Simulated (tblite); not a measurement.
## C7H14Si: geometry relaxation (part 1 of 2)

The run: geometry relaxation of C7H14Si, SMILES CC(C)[SiH]1CC=CC1. Method and program: GFN2-xTB geometry optimisation, gas phase (tblite 0.8.0).

It belongs to a series of runs on one base structure; here: H on Si replaced by iPr.

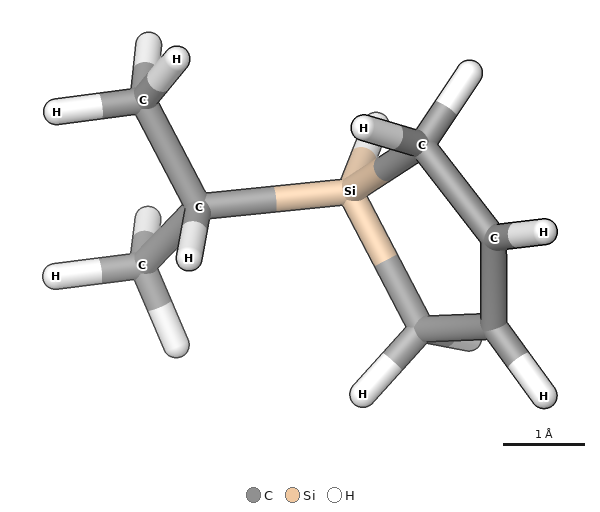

Fig. 1: The structure as given in the input (stick view, seen at a tilt). Bond lengths as drawn: C–C 1.34 to 1.53 Å, C–H 1.09 to 1.11 Å, C–Si 1.91 to 1.93 Å and H–Si 1.47 Å.

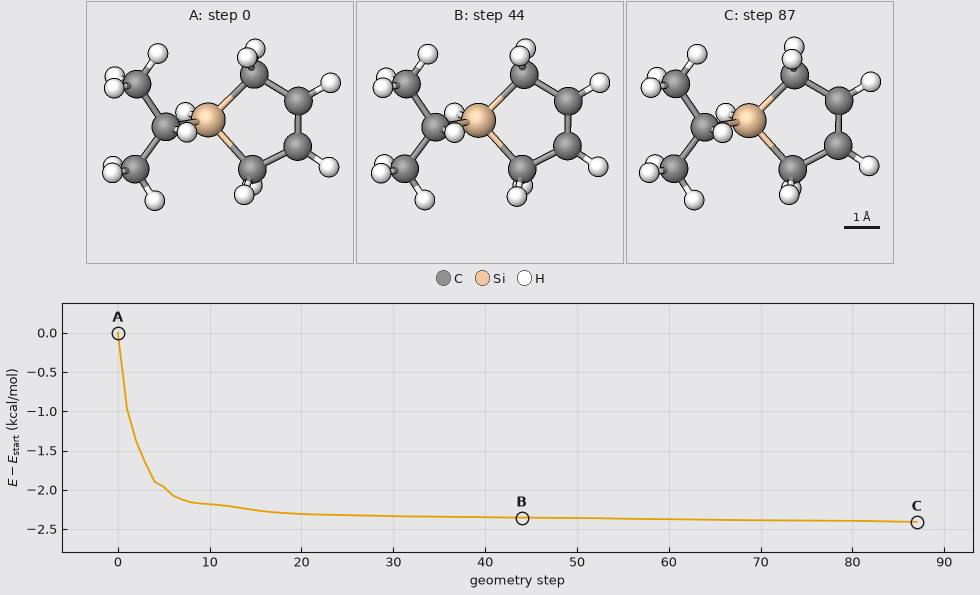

Fig. 2: Frames of the relaxation (ball-and-stick view, seen at a tilt) above the curves, on which the letters mark them (steps are counted from 0).

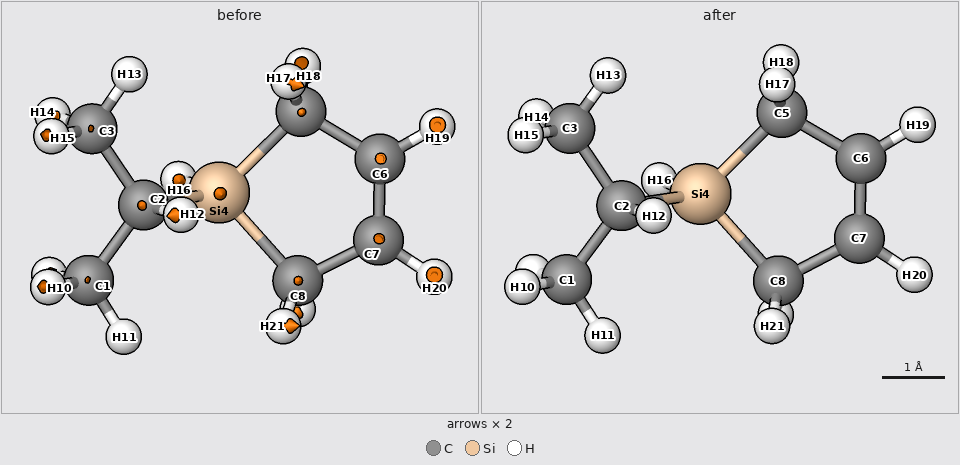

Fig. 3: Before (left) and after (right) the relaxation, at one scale (ball-and-stick view, seen at a tilt). The orange arrows give the displacements, magnified 2 times. The largest moves after the best rigid fit, 0.22 Å, are those of H19 and H20. Largest moves by element: H 0.22 Å, Si 0.13 Å, C 0.10 Å. Distances before and after: C6–C7 1.343 → 1.321 Å, C1–H10 1.108 → 1.090 Å, Si4–C5 1.926 → 1.908 Å, C2–H12 1.111 → 1.096 Å. Among the angles that change: Si4–C5–H18 109.4° → 113.4°, H17–C5–H18 109.9° → 106.2°, Si4–C8–H22 109.7° → 113.3°. After 87 geometry steps the energy has fallen by 2.41 kcal/mol. Largest force component: 0.94 eV/Å at the start, 0.009 eV/Å at the end. (Atoms are counted from 1 in the order of the input.)

These pictures come from the run below.

Input
```
{"job": {"kind": "relax", "xc": "GFN2-xTB", "basis": "xTB"}, "charge": 0, "multiplicity": 1}
C     -1.995500    -1.418700    -0.712700
C     -1.329600    -0.260600     0.032700
C     -2.321300     0.870700     0.256800
Si     0.289700     0.323700    -0.799100
C      1.279800     1.511500     0.348400
C      2.547800     0.762400     0.658200
C      2.728700    -0.462900     0.139100
C      1.651900    -1.041200    -0.733400
H     -2.312300    -1.112800    -1.715500
H     -2.898300    -1.760300    -0.168600
H     -1.335900    -2.277300    -0.820200
H     -1.041000    -0.644600     1.034100
H     -1.902400     1.686000     0.860600
H     -2.656800     1.301000    -0.703000
H     -3.221300     0.521900     0.786800
H      0.077600     0.863900    -2.146200
H      0.723300     1.736000     1.258200
H      1.501200     2.437000    -0.191100
H      3.301000     1.227400     1.303200
H      3.630000    -1.042900     0.347200
H      1.246500    -1.962400    -0.300900
H      2.026400    -1.238300    -1.742300
```

The first line tells a small driver script what to run in tblite; the rest is the geometry in Å.

Launched with:
```bash
OMP_NUM_THREADS=1 python <driver script> task.json out
```

What the program printed
```
step      E/eV     max force
  0    -647.97485    1.050
  1    -648.01688    0.727
  2    -648.03474    0.295
  3    -648.04685    0.227
  4    -648.05708    0.140
  5    -648.05997    0.145
  6    -648.06471    0.124
  7    -648.06699    0.137
  8    -648.06853    0.085
  9    -648.06914    0.042
 10    -648.06954    0.056
 11    -648.06997    0.067
 12    -648.07056    0.064
 13    -648.07129    0.060
 14    -648.07210    0.079
 15    -648.07286    0.094
 16    -648.07351    0.072
 17    -648.07400    0.045
 18    -648.07436    0.037
 19    -648.07466    0.043
 20    -648.07494    0.041
 21    -648.07515    0.028
 22    -648.07528    0.024
 23    -648.07537    0.024
 24    -648.07547    0.030
 25    -648.07559    0.034
 26    -648.07571    0.029
 27    -648.07581    0.025
 28    -648.07590    0.023
 29    -648.07601    0.033
 30    -648.07615    0.032
 31    -648.07625    0.022
 32    -648.07630    0.015
 33    -648.07634    0.014
 34    -648.07639    0.019
 35    -648.07646    0.022
 36    -648.07651    0.015
 37    -648.07656    0.014
 38    -648.07659    0.017
 39    -648.07665    0.023
 40    -648.07672    0.025
 41    -648.07680    0.019
 42    -648.07685    0.014
 43    -648.07690    0.015
 44    -648.07693    0.017
 45    -648.07698    0.015
 46    -648.07703    0.016
 47    -648.07707    0.015
 48    -648.07709    0.010
 49    -648.07712    0.010
 50    -648.07715    0.013
 51    -648.07719    0.019
 52    -648.07726    0.019
 53    -648.07734    0.020
 54    -648.07743    0.022
 55    -648.07753    0.023
 56    -648.07761    0.024
 57    -648.07769    0.019
 58    -648.07774    0.017
 59    -648.07778    0.017
 60    -648.07783    0.023
 61    -648.07789    0.024
 62    -648.07795    0.019
 63    -648.07801    0.015
 64    -648.07807    0.017
 65    -648.07814    0.021
 66    -648.07822    0.023
 67    -648.07829    0.015
 68    -648.07834    0.013
 69    -648.07838    0.011
 70    -648.07841    0.012
 71    -648.07845    0.012
 72    -648.07848    0.012
 73    -648.07850    0.013
 74    -648.07853    0.014
 75    -648.07856    0.013
 76    -648.07859    0.011
 77    -648.07863    0.011
 78    -648.07866    0.012
 79    -648.07869    0.012
 80    -648.07873    0.015
 81    -648.07879    0.014
 82    -648.07886    0.019
 83    -648.07894    0.022
 84    -648.07904    0.019
 85    -648.07915    0.015
 86    -648.07922    0.021
 87    -648.07927    0.009
```

Trajectory as extended XYZ (Å, eV, eV/Å), 22 of the 88 frames kept, from step=0 to step=87
```
22
Properties=species:S:1:pos:R:3:forces:R:3 step=0 energy=-647.97485
C    -1.9955   -1.4187   -0.7127   -0.5450  -0.0390   0.0390
C    -1.3296   -0.2606    0.0327    0.1210  -0.3160   0.3900
C    -2.3213    0.8707    0.2568   -0.5170   0.4390  -0.0990
Si    0.2897    0.3237   -0.7991    0.3400  -0.1240   0.3360
C     1.2798    1.5115    0.3484   -0.0610  -0.3830  -0.4770
C     2.5478    0.7624    0.6582    0.2670  -0.8240  -0.2540
C     2.7287   -0.4629    0.1391   -0.0900   0.9410   0.4580
C     1.6519   -1.0412   -0.7334   -0.3810   0.3850  -0.0520
H    -2.3123   -1.1128   -1.7155    0.0890  -0.0030   0.2240
H    -2.8983   -1.7603   -0.1686    0.4240   0.1880  -0.2520
H    -1.3359   -2.2773   -0.8202    0.0700   0.1100   0.0430
H    -1.0410   -0.6446    1.0341   -0.1310   0.1030  -0.2980
H    -1.9024    1.6860    0.8606    0.0370  -0.2680  -0.2380
H    -2.6568    1.3010   -0.7030    0.2000  -0.2010   0.3860
H    -3.2213    0.5219    0.7868    0.2860  -0.0130  -0.1900
H     0.0776    0.8639   -2.1462   -0.0390   0.0200  -0.0620
H     0.7233    1.7360    1.2582    0.1980   0.2180   0.0030
H     1.5012    2.4370   -0.1911    0.0310   0.0130   0.3730
H     3.3010    1.2274    1.3032   -0.3550  -0.1530  -0.2690
H     3.6300   -1.0429    0.3472   -0.3330   0.1520  -0.1300
H     1.2465   -1.9624   -0.3009    0.3200   0.0030  -0.1990
H     2.0264   -1.2383   -1.7423    0.0690  -0.2470   0.2710
22
Properties=species:S:1:pos:R:3:forces:R:3 step=4 energy=-648.05708
C    -2.0019   -1.4154   -0.7103   -0.0290   0.0230   0.0050
C    -1.3352   -0.2650    0.0403    0.0950  -0.0420   0.0560
C    -2.3286    0.8733    0.2555   -0.0060   0.0040  -0.0240
Si    0.2885    0.3166   -0.7884   -0.0910   0.0310  -0.0300
C     1.2796    1.4948    0.3336   -0.0850   0.1070  -0.0160
C     2.5418    0.7552    0.6509   -0.0200  -0.0350  -0.0380
C     2.7157   -0.4507    0.1404   -0.0370   0.0460  -0.0070
C     1.6404   -1.0225   -0.7315   -0.0380  -0.1030  -0.0640
H    -2.3086   -1.1074   -1.7056    0.0010   0.0740  -0.0450
H    -2.8880   -1.7535   -0.1760   -0.0440  -0.0040   0.0180
H    -1.3329   -2.2645   -0.8159    0.0820   0.0060   0.0140
H    -1.0516   -0.6442    1.0300   -0.0660  -0.0210   0.0450
H    -1.8942    1.6744    0.8469    0.0760   0.0080   0.0050
H    -2.6475    1.2937   -0.6938    0.0070  -0.0050  -0.0740
H    -3.2135    0.5165    0.7786   -0.0450  -0.0400   0.0140
H     0.0753    0.8612   -2.1412   -0.0270  -0.0230   0.0370
H     0.7487    1.7505    1.2492    0.0250   0.0460   0.1150
H     1.5071    2.4376   -0.1599    0.0780   0.0880   0.0120
H     3.2787    1.2214    1.2883   -0.0150   0.0550   0.0190
H     3.6043   -1.0336    0.3357   -0.0160  -0.0540  -0.0420
H     1.2766   -1.9612   -0.3165    0.0560  -0.1190   0.0470
H     2.0347   -1.2579   -1.7179    0.0970  -0.0400  -0.0450
22
Properties=species:S:1:pos:R:3:forces:R:3 step=8 energy=-648.06853
C    -2.0027   -1.4130   -0.7103    0.0170   0.0010   0.0050
C    -1.3345   -0.2692    0.0483   -0.0330   0.0020   0.0140
C    -2.3282    0.8718    0.2532    0.0150  -0.0040   0.0010
Si    0.2813    0.3161   -0.7863    0.0650  -0.0270   0.0470
C     1.2712    1.5065    0.3324    0.0440   0.0140   0.0400
C     2.5322    0.7570    0.6444   -0.0030   0.0090  -0.0010
C     2.7047   -0.4488    0.1344    0.0030  -0.0130  -0.0080
C     1.6341   -1.0325   -0.7386    0.0390  -0.0190   0.0140
H    -2.3057   -1.0938   -1.7059    0.0250   0.0090   0.0340
H    -2.8912   -1.7520   -0.1768    0.0170  -0.0100  -0.0370
H    -1.3228   -2.2560   -0.8131   -0.0240   0.0110  -0.0230
H    -1.0652   -0.6496    1.0410   -0.0250  -0.0130   0.0260
H    -1.8816    1.6705    0.8417   -0.0290  -0.0060  -0.0120
H    -2.6423    1.2888   -0.7018    0.0220  -0.0310   0.0140
H    -3.2150    0.5111    0.7759    0.0240   0.0510  -0.0200
H     0.0679    0.8576   -2.1367   -0.0400  -0.0030  -0.0120
H     0.7613    1.7628    1.2627   -0.0180   0.0150  -0.0010
H     1.5206    2.4525   -0.1489   -0.0240   0.0070  -0.0200
H     3.2667    1.2277    1.2845   -0.0230  -0.0060  -0.0250
H     3.5915   -1.0384    0.3245   -0.0170   0.0090  -0.0080
H     1.2953   -1.9796   -0.3147   -0.0100  -0.0070  -0.0100
H     2.0519   -1.2701   -1.7175   -0.0260   0.0120  -0.0170
22
Properties=species:S:1:pos:R:3:forces:R:3 step=12 energy=-648.07056
C    -2.0001   -1.4115   -0.7092   -0.0040  -0.0070  -0.0110
C    -1.3338   -0.2708    0.0537    0.0220  -0.0160   0.0260
C    -2.3250    0.8711    0.2525   -0.0080   0.0160   0.0000
Si    0.2862    0.3130   -0.7796   -0.0550   0.0080  -0.0070
C     1.2733    1.5104    0.3361   -0.0440  -0.0220  -0.0370
C     2.5313    0.7571    0.6428    0.0100   0.0020   0.0050
C     2.7041   -0.4491    0.1332    0.0110   0.0040   0.0050
C     1.6373   -1.0370   -0.7385   -0.0430   0.0220  -0.0120
H    -2.3004   -1.0881   -1.7025    0.0110   0.0320  -0.0240
H    -2.8903   -1.7546   -0.1832   -0.0050  -0.0050   0.0000
H    -1.3235   -2.2547   -0.8176    0.0220  -0.0180  -0.0120
H    -1.0731   -0.6531    1.0479   -0.0030  -0.0080   0.0230
H    -1.8834    1.6715    0.8397    0.0180   0.0310   0.0010
H    -2.6372    1.2830   -0.7038    0.0200  -0.0010  -0.0330
H    -3.2140    0.5189    0.7735   -0.0220  -0.0040   0.0080
H     0.0593    0.8541   -2.1330   -0.0130  -0.0290   0.0560
H     0.7605    1.7681    1.2650    0.0120   0.0050  -0.0090
H     1.5182    2.4555   -0.1505   -0.0090  -0.0160   0.0010
H     3.2641    1.2285    1.2811    0.0420   0.0040   0.0150
H     3.5895   -1.0383    0.3223    0.0390  -0.0030   0.0140
H     1.2969   -1.9847   -0.3166    0.0090  -0.0010  -0.0100
H     2.0497   -1.2698   -1.7208   -0.0090   0.0050   0.0010
22
Properties=species:S:1:pos:R:3:forces:R:3 step=17 energy=-648.07400
C    -1.9943   -1.4106   -0.7113   -0.0060   0.0110   0.0080
C    -1.3353   -0.2793    0.0744   -0.0260   0.0030  -0.0040
C    -2.3208    0.8736    0.2519   -0.0040  -0.0200   0.0010
Si    0.2786    0.3045   -0.7617    0.0040  -0.0150   0.0210
C     1.2702    1.5100    0.3361    0.0340  -0.0010   0.0250
C     2.5323    0.7585    0.6404    0.0050  -0.0060  -0.0060
C     2.7056   -0.4487    0.1311   -0.0040   0.0070  -0.0020
C     1.6349   -1.0383   -0.7387    0.0300  -0.0040   0.0210
H    -2.2839   -1.0646   -1.7012    0.0050  -0.0050   0.0060
H    -2.8891   -1.7615   -0.1988   -0.0140  -0.0060  -0.0100
H    -1.3184   -2.2547   -0.8313    0.0020   0.0340   0.0100
H    -1.0906   -0.6639    1.0717   -0.0050  -0.0030  -0.0070
H    -1.8812    1.6824    0.8318    0.0110  -0.0220  -0.0270
H    -2.6167    1.2696   -0.7172    0.0060   0.0090   0.0140
H    -3.2179    0.5351    0.7689   -0.0140   0.0010  -0.0080
H     0.0332    0.8380   -2.1099   -0.0210   0.0060  -0.0220
H     0.7641    1.7794    1.2651    0.0090  -0.0280   0.0130
H     1.5095    2.4537   -0.1557    0.0130  -0.0270  -0.0330
H     3.2702    1.2298    1.2758   -0.0100  -0.0060  -0.0150
H     3.5945   -1.0357    0.3211   -0.0200   0.0210  -0.0110
H     1.3044   -1.9931   -0.3247    0.0040   0.0130   0.0180
H     2.0405   -1.2650   -1.7258    0.0030   0.0370   0.0080
22
Properties=species:S:1:pos:R:3:forces:R:3 step=21 energy=-648.07515
C    -1.9950   -1.4092   -0.7113   -0.0050  -0.0020  -0.0010
C    -1.3396   -0.2823    0.0810    0.0160   0.0020  -0.0070
C    -2.3217    0.8724    0.2517   -0.0010   0.0080  -0.0070
Si    0.2755    0.3005   -0.7536    0.0040   0.0120  -0.0160
C     1.2722    1.5082    0.3381   -0.0200  -0.0070  -0.0130
C     2.5344    0.7590    0.6395    0.0050   0.0050   0.0040
C     2.7066   -0.4476    0.1305    0.0100  -0.0040   0.0050
C     1.6361   -1.0379   -0.7359   -0.0180   0.0070  -0.0040
H    -2.2780   -1.0575   -1.7008   -0.0110  -0.0070  -0.0010
H    -2.8919   -1.7648   -0.2057   -0.0080  -0.0040  -0.0120
H    -1.3153   -2.2489   -0.8333    0.0020  -0.0040   0.0100
H    -1.0972   -0.6682    1.0783   -0.0190  -0.0020  -0.0060
H    -1.8775    1.6823    0.8249   -0.0020  -0.0060   0.0200
H    -2.6093    1.2674   -0.7199   -0.0190   0.0000  -0.0050
H    -3.2228    0.5401    0.7660   -0.0040   0.0120  -0.0050
H     0.0207    0.8328   -2.1040   -0.0040  -0.0090   0.0230
H     0.7680    1.7773    1.2680    0.0170   0.0080   0.0050
H     1.5095    2.4468   -0.1640    0.0020  -0.0070   0.0040
H     3.2730    1.2298    1.2725    0.0130   0.0140   0.0050
H     3.5956   -1.0319    0.3193    0.0230  -0.0150  -0.0070
H     1.3081   -1.9935   -0.3232    0.0140  -0.0060   0.0060
H     2.0384   -1.2555   -1.7258    0.0050   0.0060   0.0030
22
Properties=species:S:1:pos:R:3:forces:R:3 step=25 energy=-648.07559
C    -1.9959   -1.4091   -0.7119   -0.0010  -0.0030  -0.0070
C    -1.3410   -0.2829    0.0820   -0.0260  -0.0010  -0.0010
C    -2.3222    0.8733    0.2504   -0.0050   0.0000   0.0020
Si    0.2745    0.2995   -0.7513   -0.0050  -0.0170   0.0250
C     1.2720    1.5065    0.3383    0.0290   0.0040   0.0170
C     2.5365    0.7594    0.6396    0.0090  -0.0070  -0.0030
C     2.7090   -0.4476    0.1310    0.0060   0.0030  -0.0020
C     1.6358   -1.0371   -0.7344    0.0290  -0.0060   0.0100
H    -2.2779   -1.0563   -1.7012   -0.0010  -0.0090  -0.0110
H    -2.8946   -1.7667   -0.2108    0.0000   0.0020   0.0040
H    -1.3141   -2.2475   -0.8320   -0.0080  -0.0080  -0.0010
H    -1.1039   -0.6703    1.0798   -0.0050   0.0030  -0.0020
H    -1.8767    1.6810    0.8260   -0.0080   0.0040   0.0000
H    -2.6101    1.2669   -0.7218    0.0010   0.0120   0.0020
H    -3.2251    0.5445    0.7635   -0.0020  -0.0040   0.0020
H     0.0142    0.8297   -2.0990   -0.0030   0.0060  -0.0140
H     0.7731    1.7784    1.2701    0.0010   0.0080  -0.0030
H     1.5099    2.4431   -0.1667   -0.0020   0.0070   0.0020
H     3.2756    1.2326    1.2713   -0.0050   0.0030  -0.0080
H     3.5994   -1.0327    0.3164   -0.0070   0.0060  -0.0070
H     1.3127   -1.9946   -0.3219    0.0050   0.0010  -0.0070
H     2.0386   -1.2507   -1.7251   -0.0010  -0.0050   0.0020
22
Properties=species:S:1:pos:R:3:forces:R:3 step=29 energy=-648.07601
C    -1.9983   -1.4101   -0.7144   -0.0090   0.0010   0.0030
C    -1.3468   -0.2838    0.0824    0.0150   0.0000  -0.0010
C    -2.3249    0.8750    0.2494   -0.0100  -0.0040   0.0020
Si    0.2733    0.2960   -0.7447    0.0100   0.0120  -0.0090
C     1.2760    1.5051    0.3406   -0.0200   0.0030  -0.0110
C     2.5412    0.7595    0.6395    0.0000   0.0120  -0.0020
C     2.7138   -0.4472    0.1310    0.0020   0.0030  -0.0060
C     1.6398   -1.0371   -0.7316   -0.0200   0.0010  -0.0110
H    -2.2782   -1.0583   -1.7048    0.0070  -0.0100  -0.0040
H    -2.8978   -1.7682   -0.2153   -0.0060   0.0010   0.0030
H    -1.3153   -2.2483   -0.8307   -0.0120  -0.0010  -0.0060
H    -1.1130   -0.6716    1.0806   -0.0090  -0.0010   0.0030
H    -1.8782    1.6804    0.8276   -0.0080   0.0010  -0.0110
H    -2.6112    1.2701   -0.7229    0.0080   0.0120   0.0090
H    -3.2289    0.5480    0.7613   -0.0130  -0.0070   0.0020
H     0.0075    0.8269   -2.0943    0.0140  -0.0100   0.0280
H     0.7793    1.7817    1.2721    0.0020   0.0000   0.0050
H     1.5102    2.4405   -0.1687    0.0070   0.0010   0.0010
H     3.2791    1.2366    1.2687    0.0180  -0.0030   0.0030
H     3.6040   -1.0327    0.3121    0.0150   0.0040   0.0060
H     1.3191   -1.9962   -0.3218    0.0050  -0.0090   0.0020
H     2.0391   -1.2471   -1.7242    0.0040  -0.0070  -0.0040
22
Properties=species:S:1:pos:R:3:forces:R:3 step=33 energy=-648.07634
C    -2.0012   -1.4107   -0.7159    0.0030   0.0000   0.0020
C    -1.3503   -0.2844    0.0824   -0.0050  -0.0020   0.0030
C    -2.3285    0.8753    0.2490    0.0050   0.0010  -0.0030
Si    0.2736    0.2943   -0.7397   -0.0050  -0.0060   0.0090
C     1.2777    1.5052    0.3418    0.0070   0.0020   0.0050
C     2.5449    0.7609    0.6386   -0.0020  -0.0020  -0.0040
C     2.7175   -0.4460    0.1298   -0.0030   0.0020  -0.0020
C     1.6415   -1.0374   -0.7307    0.0070  -0.0020   0.0030
H    -2.2774   -1.0620   -1.7085   -0.0010   0.0050   0.0060
H    -2.9016   -1.7686   -0.2179   -0.0050   0.0090  -0.0050
H    -1.3190   -2.2496   -0.8307   -0.0020  -0.0040   0.0040
H    -1.1216   -0.6727    1.0815    0.0000  -0.0040   0.0020
H    -1.8814    1.6803    0.8273   -0.0040  -0.0020   0.0100
H    -2.6110    1.2752   -0.7221   -0.0050  -0.0070  -0.0050
H    -3.2339    0.5490    0.7597    0.0030  -0.0020  -0.0120
H     0.0055    0.8240   -2.0872    0.0110   0.0050  -0.0060
H     0.7842    1.7843    1.2744    0.0000  -0.0050   0.0010
H     1.5118    2.4394   -0.1698    0.0000   0.0020  -0.0020
H     3.2846    1.2386    1.2664    0.0020  -0.0090  -0.0090
H     3.6091   -1.0310    0.3094   -0.0030   0.0140   0.0000
H     1.3250   -1.9986   -0.3216    0.0020   0.0040   0.0040
H     2.0401   -1.2461   -1.7242   -0.0040   0.0000  -0.0010
```

Time and hardware: the GFN2-xTB geometry optimisation behind this (22 atoms in its input) needed 1.1 s on one thread of Arm Neoverse N1, with a peak memory of 0.18 GiB. The host was shared, so the time is rough.
